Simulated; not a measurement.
# Run report: C3H13AlSi, geometry relaxation (part 1 of 2)

System: C3H13AlSi.
Method: RKS PBE-D4/6-31G*.

The input holds or restrains some coordinates. It belongs to a series of runs on one base structure; here: pulled along the bonds that form and break, towards end A. Figures and captions count atoms from 1; the log counts them from 0 in places.

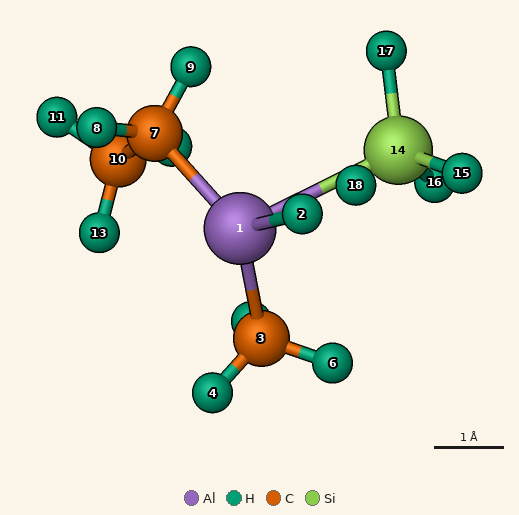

Fig. 1: The starting structure (ball-and-stick view, seen at a tilt; atoms are numbered from 1 in the order of the input). Sticks mark near contacts.

**Input file**
```yaml
crystal:
  periodic: [false, false, false]
  atoms:
    - { symbol: Al, position_ang: [0.0, 0.0, 0.0] }
    - { symbol: H, position_ang: [0.0, 0.0, 1.91] }
    - { symbol: C, position_ang: [1.706, 0.0, -0.985] }
    - { symbol: H, position_ang: [2.0356, -1.0462, -1.1552] }
    - { symbol: H, position_ang: [1.5695, 0.508, -1.9624] }
    - { symbol: H, position_ang: [2.4756, 0.5381, -0.3932] }
    - { symbol: C, position_ang: [-1.706, 0.0, -0.985] }
    - { symbol: H, position_ang: [-2.2662, -0.9305, -0.7558] }
    - { symbol: H, position_ang: [-2.3102, 0.8797, -0.6796] }
    - { symbol: C, position_ang: [-1.4298, 0.0696, -2.4781] }
    - { symbol: H, position_ang: [-2.3466, -0.2101, -3.0379] }
    - { symbol: H, position_ang: [-1.1306, 1.1028, -2.7518] }
    - { symbol: H, position_ang: [-0.6104, -0.6331, -2.7365] }
    - { symbol: Si, position_ang: [0.1174, 2.4836, 0.8261] }
    - { symbol: H, position_ang: [0.6937, 2.5244, 2.167] }
    - { symbol: H, position_ang: [0.9517, 3.2614, -0.0852] }
    - { symbol: H, position_ang: [-1.2275, 3.0508, 0.8577] }
    - { symbol: H, position_ang: [0.0459, 0.9717, 1.9763] }
basis:
  gaussian: { orbitals: "6-31G*" }
hamiltonian:
  xc: pbe
  dispersion: d4
relax:
  f_tol: 0.15
  max_steps: 25
  restrain:
    - { distance: [0, 13], at: 3.52, k: 30.0 }
    - { distance: [17, 1], at: 1.86, k: 30.0 }
    - { distance: [0, 1], at: 1.56, k: 30.0 }
    - { distance: [17, 13], at: 1.46, k: 30.0 }
```

Launch command:
```bash
dft run input.yaml --threads 4 --pin off --max-ram 5120MiB --backend cpu --events-out ev --progress --plain --runs-dir out
```

**What the program printed**
```
The last accepted step is kept in [file] (removed where the run ends without a failure and the disk answers)
Engine: dft, aarch64-unknown-linux-gnu
Functional definition: PBE
  parameter kappa = 0.804
  parameter beta = 0.06672455060314922
  exchange = pbe_x(kappa = kappa, mu = beta*pi^2/3)
  correlation = pbe_c(beta = beta)
1499 factors; their error is unknown
mean field evaluation 1: about -17765.0088 eV, gradient 7.8e1 eV
mean field evaluation 2: about -17721.7193 eV, gradient 1.3e2 eV
mean field evaluation 4: about -17780.3257 eV, gradient 1.1e1 eV
mean field evaluation 8: about -17780.8060 eV, gradient 2.8e-1 eV
mean field evaluation 16: about -17780.7086 eV, gradient 3.7e-3 eV
mean field -17780.70855403 eV, -653.4289871636 hartree, gradient 1.2e-5 eV, S^2 0.000000; 0 other end points of the search recorded, 0 dependent functions left out
the calculation of the forces begins
reference -17780.70859902 eV, -653.4289888169 hartree; 29, 29 occupied and 80, 80 virtual orbitals, 1499 factors
relax step   1: F+E_penalty+E_count = -17781.11459861 eV  Δ(F+E_penalty+E_count) = +0.000e0 eV  max|allowed force component| = 2.110e0 eV/Å  E_restraint = 28.65193678 eV  max|allowed force component, restraints' pulls added| = 3.511e1 eV/Å  Δτ_max = 0.0000 Å  (31 SCF iters, accepted)
  distance Al 0 - Si 13 = 2.6200 Å
  distance H 17 - H 1 = 0.9750 Å
  distance Al 0 - H 1 = 1.9100 Å
  distance H 17 - Si 13 = 1.9010 Å
these checks for a lower state are left out or cut short: starts, cluster_reference, orbital_swaps, neighbouring_geometries, increment
1499 factors; their error is unknown
mean field -17780.27807942 eV, -653.4131675135 hartree, gradient 2.4e-5 eV, S^2 0.000000; 0 other end points of the search recorded, 0 dependent functions left out
the calculation of the forces begins
reference -17780.27812478 eV, -653.4131691803 hartree; 29, 29 occupied and 80, 80 virtual orbitals, 1499 factors
relax step   2: F+E_penalty+E_count = -17780.66376207 eV  Δ(F+E_penalty+E_count) = +4.508e-1 eV  max|allowed force component| = 2.387e0 eV/Å  E_restraint = 12.74387851 eV  max|allowed force component, restraints' pulls added| = 2.237e1 eV/Å  Δτ_max = 0.1993 Å  (34 SCF iters, accepted)
  distance Al 0 - Si 13 = 2.8843 Å
  distance H 17 - H 1 = 1.3123 Å
  distance Al 0 - H 1 = 1.8113 Å
  distance H 17 - Si 13 = 1.7470 Å
these checks for a lower state are left out or cut short: starts, cluster_reference, orbital_swaps, neighbouring_geometries, increment
1499 factors; their error is unknown
mean field evaluation 32: about -17780.5029 eV, gradient 1.2e-2 eV
mean field -17780.40784247 eV, -653.4179362174 hartree, gradient 2.0e-5 eV, S^2 0.000000; 0 other end points of the search recorded, 0 dependent functions left out
the calculation of the forces begins
reference -17780.40788865 eV, -653.4179379146 hartree; 29, 29 occupied and 80, 80 virtual orbitals, 1499 factors
relax step   3: F+E_penalty+E_count = -17780.78211061 eV  Δ(F+E_penalty+E_count) = -1.183e-1 eV  max|allowed force component| = 2.666e0 eV/Å  E_restraint = 3.09149320 eV  max|allowed force component, restraints' pulls added| = 8.637e0 eV/Å  Δτ_max = 0.1992 Å  (34 SCF iters, accepted)
  distance Al 0 - Si 13 = 3.1589 Å
  distance H 17 - H 1 = 1.6499 Å
  distance Al 0 - H 1 = 1.6787 Å
  distance H 17 - Si 13 = 1.5921 Å
these checks for a lower state are left out or cut short: starts, cluster_reference, orbital_swaps, neighbouring_geometries, increment
1499 factors; their error is unknown
mean field -17781.18130792 eV, -653.4463605483 hartree, gradient 9.1e-6 eV, S^2 0.000000; 0 other end points of the search recorded, 0 dependent functions left out
the calculation of the forces begins
reference -17781.18135481 eV, -653.4463622715 hartree; 29, 29 occupied and 80, 80 virtual orbitals, 1499 factors
relax step   4: F+E_penalty+E_count = -17781.54742630 eV  Δ(F+E_penalty+E_count) = -7.653e-1 eV  max|allowed force component| = 2.276e0 eV/Å  E_restraint = 0.29564590 eV  max|allowed force component, restraints' pulls added| = 2.406e0 eV/Å  Δτ_max = 0.1948 Å  (27 SCF iters, accepted)
  distance Al 0 - Si 13 = 3.3989 Å
  distance H 17 - H 1 = 1.8430 Å
  distance Al 0 - H 1 = 1.5902 Å
  distance H 17 - Si 13 = 1.5220 Å
these checks for a lower state are left out or cut short: starts, cluster_reference, orbital_swaps, neighbouring_geometries, increment
1499 factors; their error is unknown
mean field -17782.00099119 eV, -653.4764833532 hartree, gradient 2.5e-5 eV, S^2 0.000000; 0 other end points of the search recorded, 0 dependent functions left out
the calculation of the forces begins
reference -17782.00103807 eV, -653.4764850759 hartree; 29, 29 occupied and 80, 80 virtual orbitals, 1499 factors
relax step   5: F+E_penalty+E_count = -17782.36371231 eV  Δ(F+E_penalty+E_count) = -8.163e-1 eV  max|allowed force component| = 1.793e0 eV/Å  E_restraint = 0.13070260 eV  max|allowed force component, restraints' pulls added| = 1.478e0 eV/Å  Δτ_max = 0.1949 Å  (27 SCF iters, accepted)
  distance Al 0 - Si 13 = 3.4523 Å
  distance H 17 - H 1 = 1.8743 Å
  distance Al 0 - H 1 = 1.5845 Å
  distance H 17 - Si 13 = 1.5177 Å
these checks for a lower state are left out or cut short: starts, cluster_reference, orbital_swaps, neighbouring_geometries, increment
1499 factors; their error is unknown
mean field -17782.48143921 eV, -653.4941394922 hartree, gradient 1.9e-5 eV, S^2 0.000000; 0 other end points of the search recorded, 0 dependent functions left out
the calculation of the forces begins
reference -17782.48148612 eV, -653.4941412162 hartree; 29, 29 occupied and 80, 80 virtual orbitals, 1499 factors
relax step   6: F+E_penalty+E_count = -17782.84114176 eV  Δ(F+E_penalty+E_count) = -4.774e-1 eV  max|allowed force component| = 1.183e0 eV/Å  E_restraint = 0.08565107 eV  max|allowed force component, restraints' pulls added| = 9.944e-1 eV/Å  Δτ_max = 0.1949 Å  (28 SCF iters, accepted)
  distance Al 0 - Si 13 = 3.4760 Å
  distance H 17 - H 1 = 1.8870 Å
  distance Al 0 - H 1 = 1.5800 Å
  distance H 17 - Si 13 = 1.5114 Å
these checks for a lower state are left out or cut short: starts, cluster_reference, orbital_swaps, neighbouring_geometries, increment
1499 factors; their error is unknown
mean field evaluation 64: about -17782.6690 eV, gradient 1.8e-5 eV
mean field -17782.66901469 eV, -653.5010327638 hartree, gradient 1.8e-5 eV, S^2 0.000000; 0 other end points of the search recorded, 0 dependent functions left out
the calculation of the forces begins
reference -17782.66906181 eV, -653.5010344957 hartree; 29, 29 occupied and 80, 80 virtual orbitals, 1499 factors
relax step   7: F+E_penalty+E_count = -17783.02243729 eV  Δ(F+E_penalty+E_count) = -1.813e-1 eV  max|allowed force component| = 6.978e-1 eV/Å  E_restraint = 0.04000734 eV  max|allowed force component, restraints' pulls added| = 4.385e-1 eV/Å  Δτ_max = 0.1985 Å  (28 SCF iters, accepted)
  distance Al 0 - Si 13 = 3.4939 Å
  distance H 17 - H 1 = 1.8806 Å
  distance Al 0 - H 1 = 1.5759 Å
  distance H 17 - Si 13 = 1.4962 Å
these checks for a lower state are left out or cut short: starts, cluster_reference, orbital_swaps, neighbouring_geometries, increment
1499 factors; their error is unknown
mean field -17782.72144477 eV, -653.5029595340 hartree, gradient 2.0e-5 eV, S^2 0.000000; 0 other end points of the search recorded, 0 dependent functions left out
the calculation of the forces begins
reference -17782.72149203 eV, -653.5029612705 hartree; 29, 29 occupied and 80, 80 virtual orbitals, 1499 factors
relax step   8: F+E_penalty+E_count = -17783.06775763 eV  Δ(F+E_penalty+E_count) = -4.532e-2 eV  max|allowed force component| = 6.313e-1 eV/Å  E_restraint = 0.02053004 eV  max|allowed force component, restraints' pulls added| = 9.218e-2 eV/Å  Δτ_max = 0.2000 Å  (27 SCF iters, accepted)
```

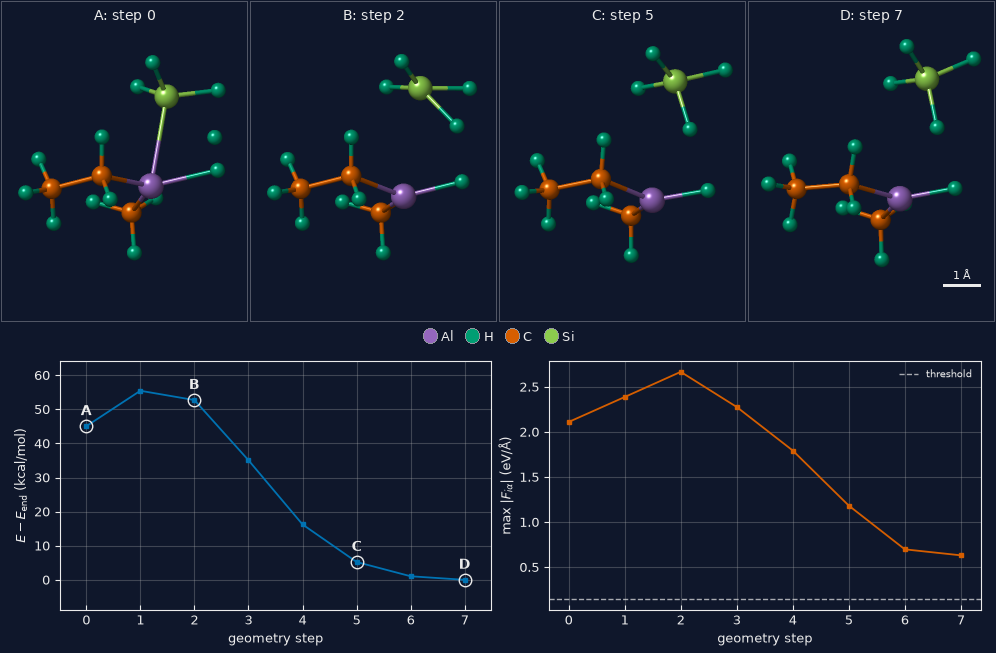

Fig. 2: Frames of the restrained relaxation (ball-and-stick view, seen at a tilt) above the curves, on which the letters mark them (the first geometry is step 0 here and step 1 in the log).

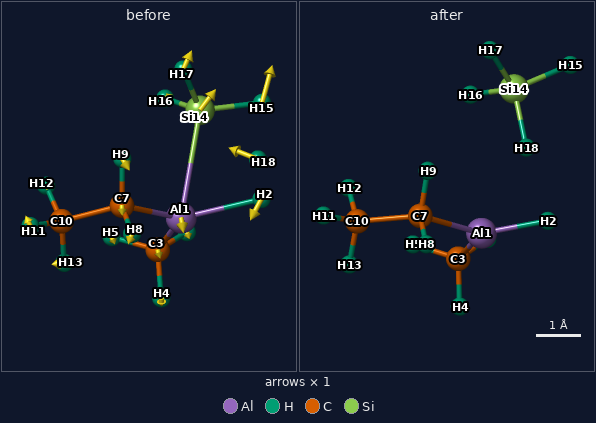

Fig. 3: Before (left) and after (right) the restrained relaxation, at one scale (ball-and-stick view, seen at a tilt). The yellow arrows give the displacements, at true length. H15 moves most after the best rigid fit: 0.94 Å. Largest moves by element: H 0.94 Å, Si 0.61 Å, Al 0.37 Å, C 0.24 Å. Among the contacts that change: Al1–Si14 2.620 → 3.511 Å, Si14–H18 1.901 → 1.486 Å, Al1–H2 1.910 → 1.574 Å, Si14–H16 1.460 → 1.495 Å. Bonds break: Al1–Si14 (2.62 → 3.51 Å). Among the angles that change: H8–C7–H9 109.4° → 104.4°, Al1–C3–H4 109.5° → 114.2°, Al1–C7–C10 109.5° → 113.5°. The energy falls by 45.0 kcal/mol in 7 geometry steps. The largest force component goes from 2.1 to 0.63 eV/Å. (Atoms are counted from 1 in the order of the input.)

```
  distance Al 0 - Si 13 = 3.5114 Å
  distance H 17 - H 1 = 1.8808 Å
  distance Al 0 - H 1 = 1.5736 Å
  distance H 17 - Si 13 = 1.4860 Å
1499 factors; their error is unknown
mean field -17782.72144477 eV, -653.5029595340 hartree, gradient 3.1e-5 eV, S^2 0.000000; 1 other end points of the search recorded, 0 dependent functions left out
the calculation of the forces begins
reference -17782.72149203 eV, -653.5029612705 hartree; 29, 29 occupied and 80, 80 virtual orbitals, 1499 factors
Total energy: -17783.06780488 eV, -653.5156880331 hartree
Atom 0 at     0.016249    -0.368731    -0.010827 Å, force     0.018432     0.182843    -0.370389 eV/Å
Atom 1 at    -0.002469    -0.455182     1.560261 Å, force    -0.023373    -0.631348     0.501267 eV/Å
Atom 2 at     1.738262    -0.211408    -0.969044 Å, force     0.015563     0.092184     0.016700 eV/Å
Atom 3 at     2.212584    -1.179357    -1.211544 Å, force    -0.035928    -0.033351     0.016374 eV/Å
Atom 4 at     1.600898     0.328526    -1.924010 Å, force     0.034236    -0.028956     0.012233 eV/Å
Atom 5 at     2.469789     0.355431    -0.364727 Å, force     0.025947    -0.020292    -0.017553 eV/Å
Atom 6 at    -1.687802    -0.235037    -1.020484 Å, force    -0.017540     0.073322    -0.074309 eV/Å
Atom 7 at    -2.286945    -1.157213    -0.885044 Å, force     0.026996    -0.026106     0.015774 eV/Å
Atom 8 at    -2.303354     0.564941    -0.560102 Å, force    -0.023744    -0.039125     0.013515 eV/Å
Atom 9 at    -1.491616     0.060552    -2.522720 Å, force     0.000931    -0.029593     0.024206 eV/Å
Atom 10 at    -2.440214     0.041132    -3.092316 Å, force    -0.006924     0.003344     0.032339 eV/Å
Atom 11 at    -1.045070     1.059150    -2.673718 Å, force     0.023641     0.007565    -0.031913 eV/Å
Atom 12 at    -0.810118    -0.666901    -3.001544 Å, force    -0.035786     0.015003     0.003364 eV/Å
Atom 13 at     0.119651     2.895290     1.279695 Å, force     0.010167     0.488375    -0.147042 eV/Å
```

The PBE-D4/6-31G* relaxation behind this (18 atoms in its input) took 17 s of wall time on 4 threads of Arm Neoverse V1, with a peak memory of 0.17 GiB. The host was shared with other jobs. The program was a development build.
